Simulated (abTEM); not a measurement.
# High-resolution microscope picture of CdSe along [110]

CdSe in the cubic space group F4̄3m, with a = 6.189 Å. Simulated picture (abTEM, multislice) for a parallel beam of 200 keV electrons through 18 Å of crystal, with a spherical aberration of 2.0 µm and a 35 mrad aperture. Underfocus counts as positive. On the right, the intensity at the marked columns in five pictures at separate settings of the focus.

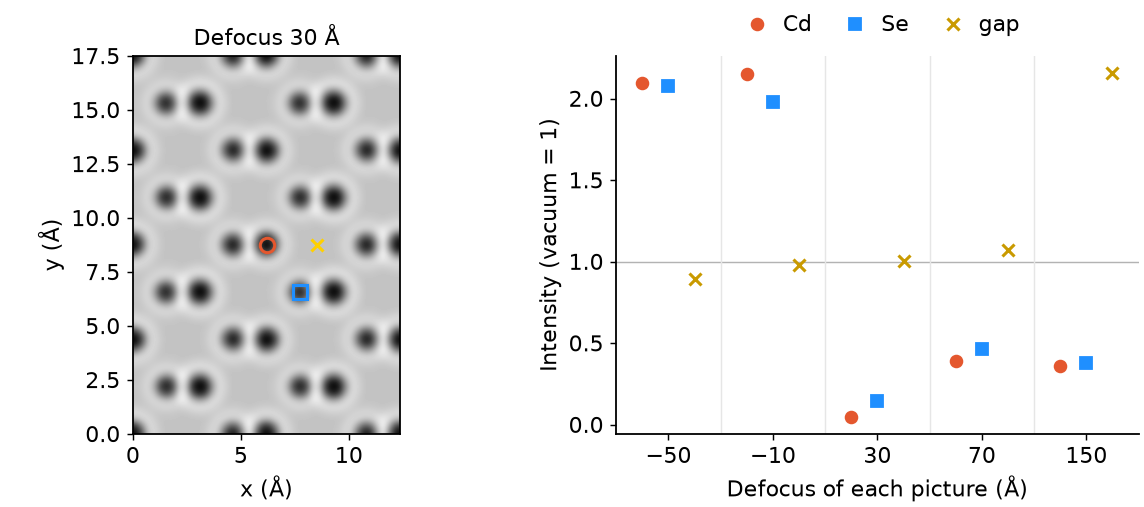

The Cd column is dark at a defocus of 30 Å (0.05 of the vacuum level) and bright at −10 Å (2.15). Whether atoms look dark or bright is a matter of focus, which is why such pictures are read beside a simulation. In the picture shown, the darkest of these places is the Cd column (0.05) and the brightest the gap (1.00).

Cost of the run (abTEM, HRTEM image, CdSe): 8.5 s of wall time on 1 thread of Arm Neoverse N1, shared host.
